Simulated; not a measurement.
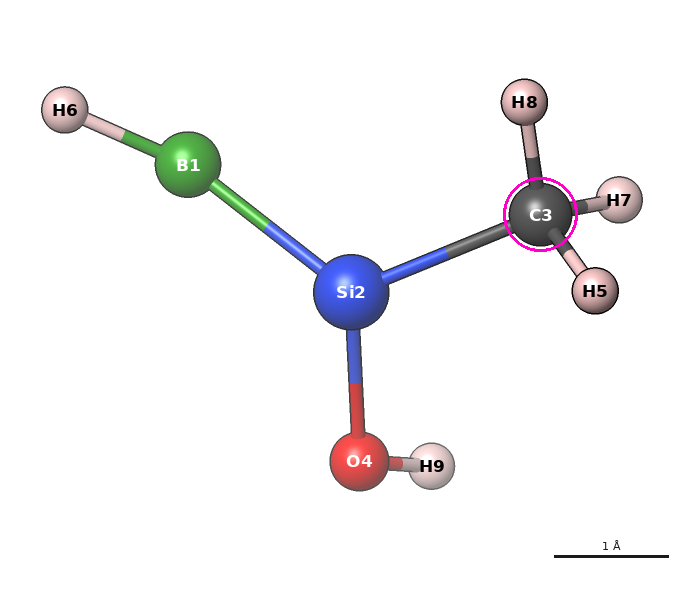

Orthographic view. Atoms fade into the background with distance from the viewer. Computed geometry: PBE-D4/def2-SVP optimisation. No frequency run is at hand to confirm it as a minimum.

### Name the neighbours of the circled atom.

The circled atom is C3; it is bonded to Si2, H5, H7, H8.

### Of C3 and H7, which is nearer the viewer?

C3; the bond to H7 points away from the viewer, so it looks shorter than its 1.11 Å.

### What is the shortest path along bonds from the circled atom to H9?

C3–Si2–O4–H9, 3 bonds; through space the two are 3.19 Å apart.

### Which atom is farthest from the viewer?

H9, 1.5 Å behind the mean position.

Cost: the run behind this (9 atoms in its input) took 30 s on 2 threads of Arm Neoverse V1. The host was shared with other jobs. The program was a development build.
